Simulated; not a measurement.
# Geometry relaxation of ZnGeAs2 (part 1 of 2)

ZnGeAs2 (P4/mmm, 4 atoms in the cell), computed with DFT, PBEsol, plane waves, PAW, no spin polarisation.

The structure was built on a prototype by a generator; it need not be a known phase.

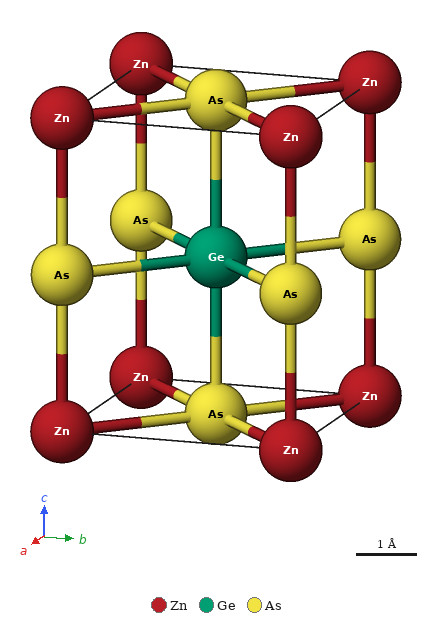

The input geometry (ball-and-stick view of the cell of the calculation, seen slightly off an axis). Near neighbours in the crystal (not all of them lie inside the picture): Zn has 6 As at 2.72 to 2.88 Å; Ge has 6 As at 2.72 to 2.88 Å; As has 4 Ge at 2.88 Å and 2 Zn at 2.72 Å; As has 2 Ge at 2.72 Å and 4 Zn at 2.88 Å.

### Input
```yaml
crystal:
  lattice:
    - [4.07399651, 0.0, 0.0]
    - [0.0, 4.07399651, 0.0]
    - [0.0, 0.0, 5.43413157]
  atoms:
    - { symbol: Zn, position: [0.0, 0.0, 0.0] }
    - { symbol: Ge, position: [0.5, 0.5, 0.5] }
    - { symbol: As, position: [0.0, 0.0, 0.5] }
    - { symbol: As, position: [0.5, 0.5, 0.0] }
kpoints:
  mp_grid: { grid: [6, 6, 4] }
hamiltonian:
  xc: pbesol
scf:
  occupations: { method: fermi_dirac, width: 0.03 }
relax:
  f_tol: 0.01
  cell: {}
  max_steps: 120
output:
  write_density: true
  write_potential: true
  elf: true
  volumetric_format: npy
```

Hardware: 2 threads of Arm Neoverse V2, 24 GiB of memory available, shared host.

Command:
```bash
dft run input.yaml --threads 2 --pin off --max-ram 2211MiB --backend cpu --events-out ev --progress --plain --runs-dir out
```

### Log
```
Engine: dft, aarch64-unknown-linux-gnu
Pseudopotentials: kind: paw
Pseudopotential: Zn, paw, valence charge 12, recommended cutoff 420 eV (normal), Zn.paw
Pseudopotential: Ge, paw, valence charge 14, recommended cutoff 420 eV (normal), Ge.paw
Pseudopotential: As, paw, valence charge 15, recommended cutoff 420 eV (normal), As.paw
Functional definition: PBEsol
  exchange = pbesol_x
  correlation = pbesol_c
Crystal: 4 atoms, lattice volume = 90.193 Å³
Basis set: ecut = 420 eV, 1803 PW (Γ), exchange–correlation on 60×60×80 points (8 copies of the dense FFT grid, shifted against one another)
Bands: 34, of which v1, the nominal top of the filled ones, is band 28 counted from 1 (27 counted from 0)
Symmetry: 16 space group operations
Space group: P4/mmm (ITA 123), of the structure as read, at distance tolerance 4.5e-5 Å
k-points: 30 of 144
Non-local potential: Zn, projectors of the file, l = 0: 2, l = 1: 2, l = 2: 3, l = 3: 1
Non-local potential: Ge, projectors of the file, l = 0: 2, l = 1: 2, l = 2: 3, l = 3: 1
Non-local potential: As, projectors of the file, l = 0: 2, l = 1: 2, l = 2: 3, l = 3: 1
PAW form: soft (Blöchl's): semilocal exchange-correlation on the pseudo side does not see the compensation charge
PAW frozen core: Zn, regenerated for the run's functional, and the local potential with it (the file was generated under x = pbe(κ = 0.804, μ = 0.2195149727645171), c = pbe(β = 0.06672455060314922))
PAW frozen core: Ge, regenerated for the run's functional, and the local potential with it (the file was generated under x = pbe(κ = 0.804, μ = 0.2195149727645171), c = pbe(β = 0.06672455060314922))
PAW frozen core: As, regenerated for the run's functional, and the local potential with it (the file was generated under x = pbe(κ = 0.804, μ = 0.2195149727645171), c = pbe(β = 0.06672455060314922))
PAW one-centre angular grid: Zn, 590 points (default); XC on 64 Gauss nodes
PAW one-centre angular grid: Ge, 590 points (default); XC on 64 Gauss nodes
PAW one-centre angular grid: As, 590 points (default); XC on 64 Gauss nodes
Initial density: superposition of atomic densities (neutral atoms: chi_scale 0, normalization atom), corrected by the library's trained network
Initial wavefunctions: pseudopotential atomic-orbital guess
Functional: x = pbesol(κ = 0.804, μ = 0.12345679012345678), c = pbesol(β = 0.046)
SCF iter   1: F=—  HF=-17159.449596 eV  |F-HF|=—  |Δ(HF+E_count)|=         —  Δρ=3.44e-3  dr2=2.06e-2  ethr=1.77e-3  ⟨swp⟩=6.0  Hψ=4063  notcnv=0  defer=1
preconditioner: auto → Kerker (q_TF=auto, 2.520 Å⁻¹)  [metal: Δε(μ)=0.016 eV  Ē_g=9.090 eV  σ=0.030 eV  W_gap=0.13  n_scr=28 (ndim 8)  ℏωp=19.9 eV  f_vac=0.003  D(μ)=4.01/eV (n_scr^D=36)]
SCF iter   2: F=—  HF=-17159.444671 eV  |F-HF|=—  |Δ(HF+E_count)|=   4.92e-3  Δρ=1.62e-3  dr2=4.53e-3  ethr=3.67e-5  ⟨swp⟩=2.8  Hψ=2103  notcnv=0  defer=22
SCF iter   3: F=—  HF=-17159.443901 eV  |F-HF|=—  |Δ(HF+E_count)|=   7.70e-4  Δρ=1.08e-3  dr2=1.16e-3  ethr=8.09e-6  ⟨swp⟩=2.0  Hψ=1348  notcnv=0  defer=22
SCF iter   4: F=—  HF=-17159.443635 eV  |F-HF|=—  |Δ(HF+E_count)|=   2.66e-4  Δρ=4.84e-4  dr2=2.80e-4  ethr=2.07e-6  ⟨swp⟩=2.0  Hψ=1301  notcnv=0  defer=22
SCF iter   5: F=—  HF=-17159.443578 eV  |F-HF|=—  |Δ(HF+E_count)|=   5.64e-5  Δρ=1.58e-4  dr2=3.69e-5  ethr=5.00e-7  ⟨swp⟩=2.0  Hψ=1321  notcnv=0  defer=22
SCF iter   6: F=—  HF=-17159.443565 eV  |F-HF|=—  |Δ(HF+E_count)|=   1.33e-5  Δρ=7.64e-5  dr2=5.88e-6  ethr=6.60e-8  ⟨swp⟩=2.5  Hψ=1670  notcnv=0  defer=22
SCF iter   7: F=—  HF=-17159.443566 eV  |F-HF|=—  |Δ(HF+E_count)|=   8.74e-7  Δρ=2.60e-5  dr2=8.05e-7  ethr=1.05e-8  ⟨swp⟩=2.0  Hψ=1662  notcnv=0  defer=22
SCF iter   8: F=—  HF=-17159.443566 eV  |F-HF|=—  |Δ(HF+E_count)|=   2.67e-7  Δρ=8.71e-6  dr2=1.10e-7  ethr=1.44e-9  ⟨swp⟩=2.0  Hψ=1679  notcnv=0  defer=22
SCF iter   9: F=-17159.443566 eV  HF=-17159.443566 eV  |F-HF|=1.61e-8  |Δ(HF+E_count)|=   1.38e-8  Δρ=2.90e-6  dr2=7.37e-9  ethr=1.79e-10  ⟨swp⟩=7.0  Hψ=5803  notcnv=0
SCF 1 converged in 9 iterations: F = -17159.443566 eV  dr2 = 7.37e-9
  greatest PAW one-centre occupation: 0.999 electrons in one spin orbital (limit 2), on the As atom at site 2 (counted from 0), in its partial waves of l = 2
relax step   1: F+E_penalty+E_count = -17159.44356605 eV  Δ(F+E_penalty+E_count) = +0.000e0 eV  max|allowed force component| = 4.840e-28 eV/Å  Δτ_max = 0.0000 Å  P = -10.634 GPa  Ω = 90.193 Å³  (9 SCF iters, dr2 threshold 1.00e-7 eV, accepted)
Crystal: 4 atoms, lattice volume = 78.211 Å³
Basis set: ecut = 420 eV, 1529 PW (Γ), exchange–correlation on 60×60×80 points (8 copies of the dense FFT grid, shifted against one another)
Initial density: handed on by an earlier stage of this run
Initial wavefunctions: those handed on with the density
iter 1 solved again at ethr=1.54e-5 eV; its pass at ethr=3.10e-3 eV (dr2=8.61e-3 eV) is discarded
SCF iter   1: F=—  HF=-17160.053844 eV  |F-HF|=—  |Δ(HF+E_count)|=         —  Δρ=4.13e-3  dr2=8.88e-3  ethr=1.54e-5  ⟨swp⟩=1.9  Hψ=5368  notcnv=0
preconditioner: auto → Kerker (q_TF=auto, 2.581 Å⁻¹)  [metal: Δε(μ)=0.027 eV  Ē_g=14.981 eV  σ=0.030 eV  W_gap=0.21  n_scr=20 (ndim 8)  ℏωp=25.2 eV  f_vac=0.000  D(μ)=3.14/eV (n_scr^D=28)]
SCF iter   2: F=—  HF=-17160.054279 eV  |F-HF|=—  |Δ(HF+E_count)|=   4.35e-4  Δρ=2.21e-3  dr2=3.06e-3  ethr=1.54e-5  ⟨swp⟩=2.0  Hψ=1478  notcnv=0
SCF iter   3: F=—  HF=-17160.054960 eV  |F-HF|=—  |Δ(HF+E_count)|=   6.81e-4  Δρ=1.71e-3  dr2=1.59e-3  ethr=5.46e-6  ⟨swp⟩=2.0  Hψ=1492  notcnv=0
SCF iter   4: F=—  HF=-17160.054470 eV  |F-HF|=—  |Δ(HF+E_count)|=   4.90e-4  Δρ=3.81e-4  dr2=1.10e-4  ethr=2.85e-6  ⟨swp⟩=2.0  Hψ=1431  notcnv=0
SCF iter   5: F=—  HF=-17160.054489 eV  |F-HF|=—  |Δ(HF+E_count)|=   1.84e-5  Δρ=1.37e-4  dr2=1.90e-5  ethr=1.97e-7  ⟨swp⟩=2.0  Hψ=1859  notcnv=0
SCF iter   6: F=—  HF=-17160.054485 eV  |F-HF|=—  |Δ(HF+E_count)|=   3.98e-6  Δρ=5.23e-5  dr2=3.50e-6  ethr=3.39e-8  ⟨swp⟩=2.0  Hψ=1859  notcnv=0
SCF iter   7: F=-17160.054485 eV  HF=-17160.054485 eV  |F-HF|=2.25e-8  |Δ(HF+E_count)|=   8.78e-8  Δρ=2.05e-5  dr2=2.64e-7  ethr=7.14e-10  ⟨swp⟩=6.2  Hψ=6648  notcnv=0
SCF 2 converged in 7 iterations: F = -17160.054485 eV  dr2 = 2.64e-7
relax step   2: F+E_penalty+E_count = -17160.05448473 eV  Δ(F+E_penalty+E_count) = -6.109e-1 eV  max|allowed force component| = 8.776e-30 eV/Å  Δτ_max = 0.0000 Å  P = -4.577 GPa  Ω = 78.211 Å³  energy of the carried Pulay correction = +2.658e-3 eV  (7 SCF iters, dr2 threshold 4.00e-7 eV, accepted)
Crystal: 4 atoms, lattice volume = 70.806 Å³
Basis set: ecut = 420 eV, 1369 PW (Γ), exchange–correlation on 60×60×80 points (8 copies of the dense FFT grid, shifted against one another)
iter 1 solved again at ethr=1.29e-5 eV; its pass at ethr=3.10e-3 eV (dr2=7.25e-3 eV) is discarded
SCF iter   1: F=—  HF=-17160.109654 eV  |F-HF|=—  |Δ(HF+E_count)|=         —  Δρ=3.90e-3  dr2=7.59e-3  ethr=1.29e-5  ⟨swp⟩=2.1  Hψ=5557  notcnv=0
preconditioner: auto → Kerker (q_TF=auto, 2.624 Å⁻¹)  [metal: Δε(μ)=0.070 eV  Ē_g=15.464 eV  σ=0.030 eV  W_gap=0.49  n_scr=20 (ndim 8)  ℏωp=26.5 eV  f_vac=0.000  D(μ)=1.74/eV (n_scr^D=14)]
SCF iter   2: F=—  HF=-17160.109493 eV  |F-HF|=—  |Δ(HF+E_count)|=   1.60e-4  Δρ=1.88e-3  dr2=2.21e-3  ethr=1.29e-5  ⟨swp⟩=2.0  Hψ=1492  notcnv=0
preconditioner: auto → Resta (q_TF=auto, 2.624 Å⁻¹)  ε∞=3.9  [insulator: Δε(μ)=0.079 eV  Ē_g=15.483 eV  σ=0.030 eV  W_gap=0.54  n_scr=20 (ndim 8)  ℏωp=26.5 eV  f_vac=0.000  D(μ)=1.70/eV (n_scr^D=6)  ε∞_Penn≈3.9]
SCF iter   3: F=—  HF=-17160.109716 eV  |F-HF|=—  |Δ(HF+E_count)|=   2.23e-4  Δρ=1.51e-3  dr2=1.10e-3  ethr=3.95e-6  ⟨swp⟩=2.0  Hψ=1493  notcnv=0
SCF iter   4: F=—  HF=-17160.109410 eV  |F-HF|=—  |Δ(HF+E_count)|=   3.06e-4  Δρ=3.22e-4  dr2=5.84e-5  ethr=1.96e-6  ⟨swp⟩=2.0  Hψ=1432  notcnv=0
SCF iter   5: F=—  HF=-17160.109417 eV  |F-HF|=—  |Δ(HF+E_count)|=   7.52e-6  Δρ=1.55e-4  dr2=1.34e-5  ethr=1.04e-7  ⟨swp⟩=2.0  Hψ=1834  notcnv=0
SCF iter   6: F=—  HF=-17160.109420 eV  |F-HF|=—  |Δ(HF+E_count)|=   2.47e-6  Δρ=2.30e-5  dr2=4.01e-7  ethr=2.39e-8  ⟨swp⟩=2.0  Hψ=1860  notcnv=0
SCF iter   7: F=-17160.109420 eV  HF=-17160.109420 eV  |F-HF|=1.71e-8  |Δ(HF+E_count)|=   2.91e-8  Δρ=1.28e-5  dr2=5.91e-8  ethr=7.14e-10  ⟨swp⟩=8.1  Hψ=7555  notcnv=0
SCF 3 converged in 7 iterations: F = -17160.109420 eV  dr2 = 5.91e-8
  Residual-converged pass: ⟨swp⟩=1.0  Hψ=1140  notcnv=0  max |occ|·‖R‖ = 7.0e-9 eV (tolerance 1.0e-8 eV)  dr2=5.91e-8  dr2_onsite=1.33e-7  max |Δocc| = 1.0e-12
relax step   3: F+E_penalty+E_count = -17160.10941999 eV  Δ(F+E_penalty+E_count) = -5.494e-2 eV  max|allowed force component| = 9.861e-30 eV/Å  Δτ_max = 0.0000 Å  P = +3.188 GPa  Ω = 70.806 Å³  energy of the carried Pulay correction = +4.509e-3 eV  (7 SCF iters, dr2 threshold 4.00e-7 eV, accepted)
Crystal: 4 atoms, lattice volume = 73.405 Å³
Basis set: ecut = 420 eV, 1465 PW (Γ), exchange–correlation on 60×60×80 points (8 copies of the dense FFT grid, shifted against one another)
iter 1 solved again at ethr=1.93e-6 eV; its pass at ethr=3.10e-3 eV (dr2=1.08e-3 eV) is discarded
SCF iter   1: F=—  HF=-17160.132924 eV  |F-HF|=—  |Δ(HF+E_count)|=         —  Δρ=1.55e-3  dr2=1.14e-3  ethr=1.93e-6  ⟨swp⟩=2.0  Hψ=5395  notcnv=0
preconditioner: auto → Kerker (q_TF=auto, 2.608 Å⁻¹)  [metal: Δε(μ)=0.069 eV  Ē_g=15.310 eV  σ=0.030 eV  W_gap=0.48  n_scr=20 (ndim 8)  ℏωp=26.0 eV  f_vac=0.000  D(μ)=2.02/eV (n_scr^D=14)]
SCF iter   2: F=—  HF=-17160.132900 eV  |F-HF|=—  |Δ(HF+E_count)|=   2.39e-5  Δρ=6.96e-4  dr2=2.94e-4  ethr=1.93e-6  ⟨swp⟩=2.0  Hψ=1230  notcnv=0
SCF iter   3: F=—  HF=-17160.132901 eV  |F-HF|=—  |Δ(HF+E_count)|=   6.40e-7  Δρ=5.55e-4  dr2=1.75e-4  ethr=5.26e-7  ⟨swp⟩=2.0  Hψ=1211  notcnv=0
SCF iter   4: F=—  HF=-17160.132878 eV  |F-HF|=—  |Δ(HF+E_count)|=   2.30e-5  Δρ=1.54e-4  dr2=1.41e-5  ethr=3.12e-7  ⟨swp⟩=2.0  Hψ=1298  notcnv=0
SCF iter   5: F=—  HF=-17160.132883 eV  |F-HF|=—  |Δ(HF+E_count)|=   4.69e-6  Δρ=5.61e-5  dr2=2.59e-6  ethr=2.52e-8  ⟨swp⟩=2.0  Hψ=1861  notcnv=0
SCF iter   6: F=-17160.132882 eV  HF=-17160.132882 eV  |F-HF|=5.28e-8  |Δ(HF+E_count)|=   8.54e-7  Δρ=1.70e-5  dr2=2.47e-7  ethr=7.14e-10  ⟨swp⟩=6.4  Hψ=7028  notcnv=0
SCF 4 converged in 6 iterations: F = -17160.132882 eV  dr2 = 2.47e-7
relax step   4: F+E_penalty+E_count = -17160.13288200 eV  Δ(F+E_penalty+E_count) = -2.346e-2 eV  max|allowed force component| = 9.762e-30 eV/Å  Δτ_max = 0.0000 Å  P = -0.095 GPa  Ω = 73.405 Å³  energy of the carried Pulay correction = +3.841e-3 eV  (6 SCF iters, dr2 threshold 4.00e-7 eV, accepted)
Crystal: 4 atoms, lattice volume = 73.336 Å³
iter 1 solved again at ethr=8.12e-9 eV; its pass at ethr=3.10e-3 eV (dr2=4.55e-6 eV) is discarded
SCF iter   1: F=—  HF=-17160.133012 eV  |F-HF|=—  |Δ(HF+E_count)|=         —  Δρ=1.05e-4  dr2=9.82e-6  ethr=8.12e-9  ⟨swp⟩=3.0  Hψ=5031  notcnv=0
preconditioner: auto → Kerker (q_TF=auto, 2.608 Å⁻¹)  [metal: Δε(μ)=0.059 eV  Ē_g=15.305 eV  σ=0.030 eV  W_gap=0.42  n_scr=20 (ndim 8)  ℏωp=26.0 eV  f_vac=0.000  D(μ)=2.01/eV (n_scr^D=14)]
SCF iter   2: F=—  HF=-17160.132995 eV  |F-HF|=—  |Δ(HF+E_count)|=   1.75e-5  Δρ=6.87e-5  dr2=4.10e-6  ethr=8.12e-9  ⟨swp⟩=2.0  Hψ=1192  notcnv=0
SCF iter   3: F=—  HF=-17160.132994 eV  |F-HF|=—  |Δ(HF+E_count)|=   8.12e-7  Δρ=4.33e-5  dr2=9.41e-7  ethr=7.33e-9  ⟨swp⟩=2.0  Hψ=1406  notcnv=0
SCF iter   4: F=-17160.132993 eV  HF=-17160.132993 eV  |F-HF|=4.80e-10  |Δ(HF+E_count)|=   6.86e-7  Δρ=8.45e-6  dr2=3.76e-8  ethr=1.56e-10  ⟨swp⟩=6.5  Hψ=6561  notcnv=0
SCF 5 converged in 4 iterations: F = -17160.132993 eV  dr2 = 3.76e-8
relax step   5: F+E_penalty+E_count = -17160.13299335 eV  Δ(F+E_penalty+E_count) = -1.113e-4 eV  max|allowed force component| = 1.336e-29 eV/Å  Δτ_max = 0.0000 Å  P = -0.031 GPa  Ω = 73.336 Å³  energy of the carried Pulay correction = +3.860e-3 eV  (4 SCF iters, dr2 threshold 8.74e-8 eV, accepted)
Crystal: 4 atoms, lattice volume = 73.312 Å³
iter 1 solved again at ethr=3.03e-10 eV; its pass at ethr=3.10e-3 eV (dr2=1.69e-7 eV) is discarded
SCF iter   1: F=—  HF=-17160.133021 eV  |F-HF|=—  |Δ(HF+E_count)|=         —  Δρ=2.28e-5  dr2=3.29e-7  ethr=3.03e-10  ⟨swp⟩=3.0  Hψ=5175  notcnv=0
preconditioner: auto → Kerker (q_TF=auto, 2.609 Å⁻¹)  [metal: Δε(μ)=0.061 eV  Ē_g=15.307 eV  σ=0.030 eV  W_gap=0.44  n_scr=20 (ndim 8)  ℏωp=26.0 eV  f_vac=0.000  D(μ)=2.00/eV (n_scr^D=14)]
SCF iter   2: F=—  HF=-17160.133005 eV  |F-HF|=—  |Δ(HF+E_count)|=   1.57e-5  Δρ=1.43e-5  dr2=1.43e-7  ethr=3.03e-10  ⟨swp⟩=1.6  Hψ=1219  notcnv=0
SCF iter   3: F=—  HF=-17160.133005 eV  |F-HF|=—  |Δ(HF+E_count)|=   1.72e-8  Δρ=6.54e-6  dr2=1.89e-8  ethr=2.55e-10  ⟨swp⟩=2.0  Hψ=1405  notcnv=0
SCF iter   4: F=-17160.133005 eV  HF=-17160.133005 eV  |F-HF|=3.24e-10  |Δ(HF+E_count)|=   1.33e-8  Δρ=1.49e-6  dr2=1.39e-9  ethr=2.44e-11  ⟨swp⟩=7.1  Hψ=5616  notcnv=0
SCF 6 converged in 4 iterations: F = -17160.133005 eV  dr2 = 1.39e-9
relax step   6: F+E_penalty+E_count = -17160.13300485 eV  Δ(F+E_penalty+E_count) = -1.150e-5 eV  max|allowed force component| = 1.878e-29 eV/Å  Δτ_max = 0.0000 Å  P = -0.001 GPa  Ω = 73.312 Å³  energy of the carried Pulay correction = +3.866e-3 eV  (4 SCF iters, dr2 threshold 1.37e-8 eV, accepted)
Basis set: ecut = 420 eV, 1465 PW (Γ), exchange–correlation on 54×54×72 points (8 copies of the dense FFT grid, shifted against one another)
Initial wavefunctions: pseudopotential atomic-orbital guess (no wavefunctions were taken with the density)
iter 1 solved again at ethr=3.40e-8 eV; its pass at ethr=3.10e-3 eV (dr2=1.90e-5 eV) is discarded
SCF iter   1: F=—  HF=-17160.129578 eV  |F-HF|=—  |Δ(HF+E_count)|=         —  Δρ=1.83e-4  dr2=7.19e-6  ethr=3.40e-8  ⟨swp⟩=2.9  Hψ=6426  notcnv=0
SCF iter   2: F=—  HF=-17160.129576 eV  |F-HF|=—  |Δ(HF+E_count)|=   2.68e-6  Δρ=2.79e-4  dr2=2.87e-5  ethr=1.28e-8  ⟨swp⟩=2.4  Hψ=1877  notcnv=0
SCF iter   3: F=—  HF=-17160.129566 eV  |F-HF|=—  |Δ(HF+E_count)|=   9.41e-6  Δρ=7.47e-5  dr2=2.15e-6  ethr=1.28e-8  ⟨swp⟩=2.0  Hψ=1355  notcnv=0
SCF iter   4: F=—  HF=-17160.129563 eV  |F-HF|=—  |Δ(HF+E_count)|=   3.59e-6  Δρ=2.27e-5  dr2=3.87e-7  ethr=3.84e-9  ⟨swp⟩=2.1  Hψ=1555  notcnv=0
SCF iter   5: F=—  HF=-17160.129562 eV  |F-HF|=—  |Δ(HF+E_count)|=   1.51e-7  Δρ=1.16e-5  dr2=4.42e-8  ethr=6.91e-10  ⟨swp⟩=2.0  Hψ=1847  notcnv=0
SCF iter   6: F=—  HF=-17160.129563 eV  |F-HF|=—  |Δ(HF+E_count)|=   8.47e-8  Δρ=2.25e-6  dr2=3.18e-9  ethr=7.89e-11  ⟨swp⟩=2.0  Hψ=1524  notcnv=0
SCF iter   7: F=—  HF=-17160.129563 eV  |F-HF|=—  |Δ(HF+E_count)|=   1.29e-9  Δρ=8.74e-7  dr2=5.77e-10  ethr=5.68e-12  ⟨swp⟩=2.0  Hψ=1862  notcnv=0
SCF iter   8: F=—  HF=-17160.129563 eV  |F-HF|=—  |Δ(HF+E_count)|=  6.58e-10  Δρ=3.51e-7  dr2=1.02e-10  ethr=1.03e-12  ⟨swp⟩=2.0  Hψ=1854  notcnv=0
SCF iter   9: F=-17160.129563 eV  HF=-17160.129563 eV  |F-HF|=3.64e-12  |Δ(HF+E_count)|=  3.64e-12  Δρ=8.61e-8  dr2=8.37e-12  ethr=1.00e-12  ⟨swp⟩=5.0  Hψ=4462  notcnv=0
SCF 7 converged in 9 iterations: F = -17160.129563 eV  dr2 = 8.37e-12
relax step   7: F+E_penalty+E_count = -17160.12956252 eV  Δ(F+E_penalty+E_count) = +3.442e-3 eV  max|allowed force component| = 7.606e-29 eV/Å  Δτ_max = 0.0000 Å  P = -0.010 GPa  Ω = 73.312 Å³  stress off target by 1.15e-2 GPa  SCF on the basis re-selected at this cell (its energy is not comparable with the rows above)  (9 SCF iters)
```

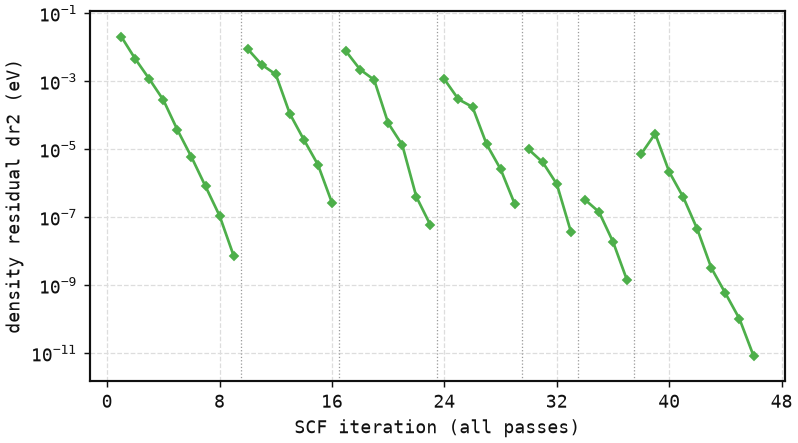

Convergence of the self-consistent field: density residual dr2 against the SCF iteration. The dotted lines part the SCF passes of the relaxation: geometry steps, rejected trials and re-solves on a re-selected basis. The 7 passes take 4 to 9 iterations each, 46 in all.

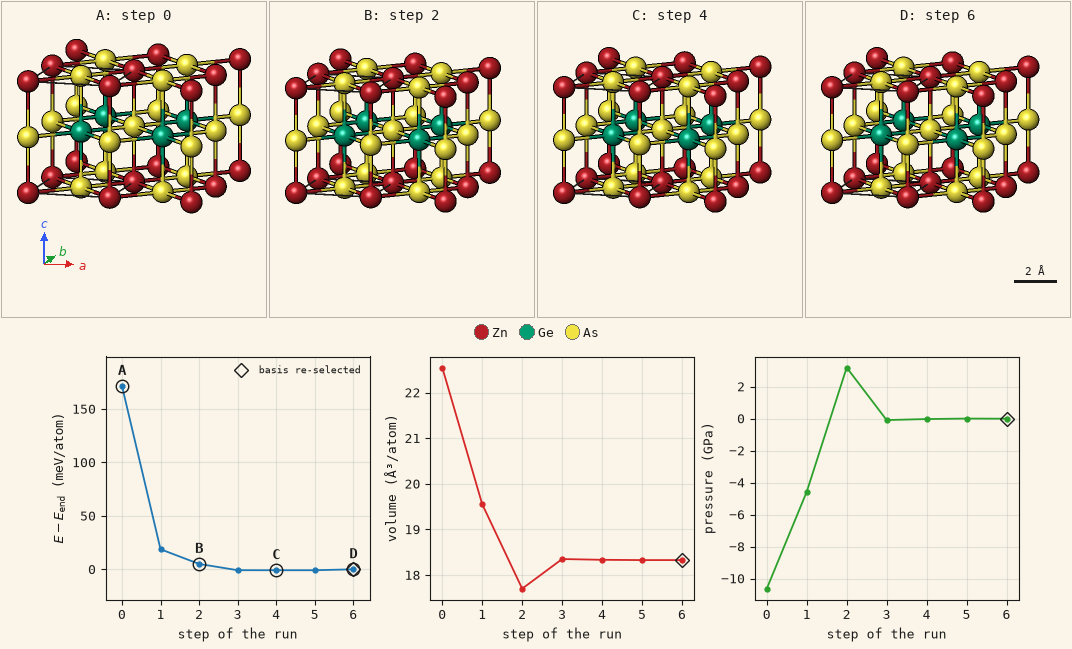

Frames of the relaxation (ball-and-stick view of the cell of the calculation, repeated 2 × 2 × 1, seen slightly off an axis) above the curves, on which the letters mark them (the first geometry is step 0 here and step 1 in the log).

Timing: the PBEsol relaxation behind this (4 atoms in its input) took 19 s on 2 threads of Arm Neoverse V2. The machine was shared with other jobs. The program was a development build.
